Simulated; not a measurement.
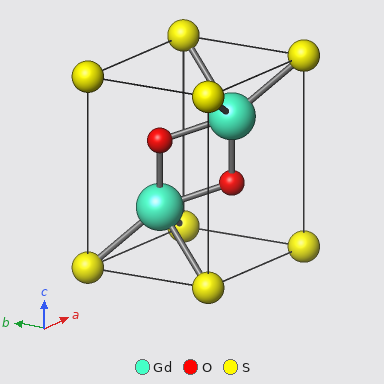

Ball-and-stick drawing of the structure, looking from a general direction. The box is the conventional unit cell; atoms on or close to its faces, edges and corners are drawn wherever they repeat.

Lattice parameters: a = 3.87 Å, b = 3.87 Å, c = 6.68 Å, α = 90.00°, β = 90.00°, γ = 120.00°.

### Find the formula by counting the atoms in the cell.

Gd2SO2. The cell holds 2 Gd, 1 S, 2 O, counting shared atoms by their share.

### What is the Hermann-Mauguin symbol of the space group?

P-3m1 (No. 164), with Gd on 2d, O on 2d and S on 1a.

### Identify the structure type.

La₂O₂S type.

### Does the bonding give isolated units, chains, sheets or a framework?

The bonds build a three-dimensional framework.

The structure was taken from a structure type known for this compound. It was relaxed with the program, DFT PBE+U, scalar-relativistic, plane waves, PAW under a constraint or pressure on the cell, so some stress remains.

The PBE+U fixed-volume relaxation behind this (5 atoms in its input) needed 17 s (wall time) on 4 threads of Arm Neoverse V1, with a peak memory of 0.59 GiB. The host was shared, and the program was a development build.
